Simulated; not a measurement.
```sh
dft run in.yaml --threads 2 --pin off --events-out ev --progress --plain --max-ram 4352MiB
```

```yaml
crystal:
  periodic: [false, false, false]
  atoms:
    - {symbol: Li, position_ang: [-2.525119, -0.097682, 0.384373]}
    - {symbol: B, position_ang: [0.921596, -0.243479, 0.162540]}
    - {symbol: C, position_ang: [-0.535007, 0.064196, -0.010633]}
    - {symbol: Se, position_ang: [0.506318, 1.042554, -1.186970]}
    - {symbol: H, position_ang: [1.843503, -0.787668, 0.651347]}
basis:
  gaussian: {orbitals: def2-TZVPP}
total_charge: 1
hamiltonian: {xc: pbe, dispersion: d4}
```

Work out the structure from the coordinates.

It has 5 atoms: 1 carbon, 1 hydrogen, 1 boron, 1 lithium and 1 selenium (CHBLiSe(+)). The point group is Cs. All atoms lie on one plane.

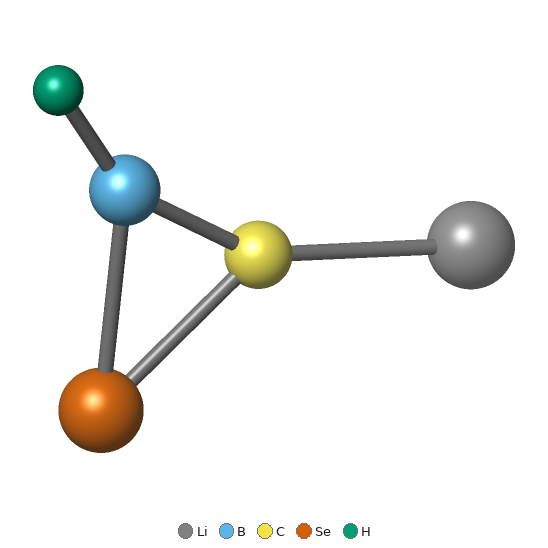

Timing: the PBE-D4/def2-TZVPP run behind this (5 atoms in its input) took 1.9 s (wall time) on 2 threads of Arm Neoverse V1. The host was shared with other jobs. The program was a development build.
